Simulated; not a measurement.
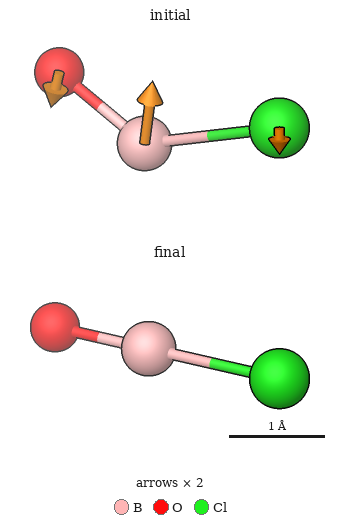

The structure of BOCl before (top) and after (bottom) a relaxation, at one scale. The orange arrows give the displacements, magnified 2 times.

Style: ball-and-stick. Shown at a tilt.

It is one of the separated products of a reaction.

Computed with RKS PBE0-D4/def2-TZVP.

The input:
```yaml
crystal:
  periodic: [false, false, false]
  atoms:
    - {symbol: B, position_ang: [-0.594629, 0.632721, 0.346766]}
    - {symbol: O, position_ang: [-1.730680, 0.812617, -0.118322]}
    - {symbol: Cl, position_ang: [0.382943, 1.336801, 1.687586]}
basis:
  gaussian: {orbitals: def2-TZVP}
hamiltonian: {xc: pbe0, dispersion: d4}
relax: {f_tol: 0.005, max_steps: 200}
```

Launched with:
```bash
dft run in.yaml --threads 2 --pin off --events-out ev --progress --plain --max-ram 4352MiB
```

Q: What changed between the two?

A: B1 moves most after the best rigid fit: 0.37 Å. Largest moves by element: B 0.37 Å, O 0.22 Å, Cl 0.15 Å. Among the contacts that change: B1–Cl3 1.803 → 1.680 Å, B1–O2 1.241 → 1.204 Å. Among the angles between lasting bonds that change: O2–B1–Cl3 136.0° → 180.0°. The energy falls by 95.1 kJ/mol in 5 geometry steps. The largest force component goes from 3.1 to 0.0021 eV/Å.

The PBE0-D4/def2-TZVP relaxation behind this (3 atoms in its input) took 6 s of wall time on 2 threads (processor not recorded). The program was a development build.
